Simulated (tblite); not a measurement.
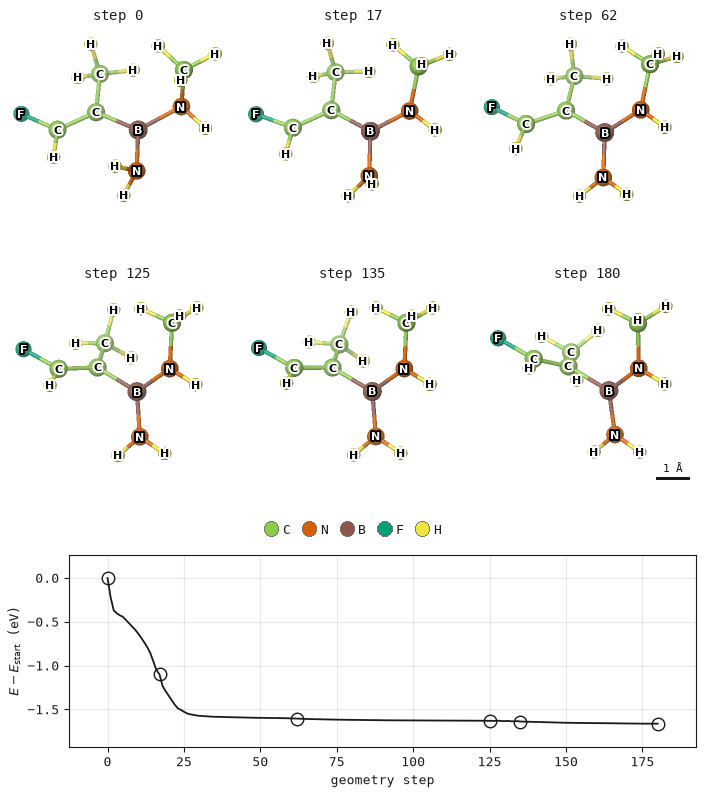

Frames of a relaxation of C₄H₁₀BFN₂, marked on the history of the run. A ball-and-stick model, seen at a tilt.

Level of theory: GFN2-xTB geometry optimisation, gas phase (tblite 0.8.0). 

### Describe the path.

An H atom moves most after the best rigid fit: 2.46 Å. By element the largest moves are H 2.46 Å, F 1.29 Å, N 1.16 Å, C 1.10 Å, B 0.09 Å. Some distances before and after: B–N 1.537 → 1.401 Å, B–N 1.509 → 1.404 Å, H–N 1.047 → 1.003 Å, C–H 1.121 → 1.090 Å. Bond angles that change, for instance: C–N–B 109.4° → 127.5°, B–N–H 108.0° → 123.7°, B–N–H 108.6° → 123.0°. Among other motions, groups turn about B–C by about 95°, C–C by about 35°. Over 180 geometry steps the energy falls by 1.662 eV. The run took 1.9 s on 1 thread of Arm Neoverse N1, on a shared host. From step 0 to 17: an H atom moves most (0.88 Å), energy −1.100 eV. From step 17 to 62: an H atom moves most (0.93 Å), energy −0.504 eV. From step 62 to 125: an H atom moves most (0.88 Å), energy −0.024 eV. From step 125 to 135: an H atom moves most (0.15 Å), energy −0.009 eV. From step 135 to 180: an H atom moves most (0.88 Å), energy −0.024 eV.

```
step  E − E(0), eV
   0        0.0000
   1       -0.2179
   2       -0.3664
   3       -0.4013
   4       -0.4250
   5       -0.4416
   6       -0.4787
   7       -0.5140
   8       -0.5510
   9       -0.5881
  10       -0.6326
  19       -1.2905
  28       -1.5617
  37       -1.5851
  46       -1.5929
  55       -1.5976
  64       -1.6070
  73       -1.6151
  82       -1.6190
  91       -1.6232
  99       -1.6240
 108       -1.6246
 117       -1.6258
 126       -1.6301
 135       -1.6373
 144       -1.6460
 153       -1.6533
 162       -1.6558
 171       -1.6612
 180       -1.6618
```
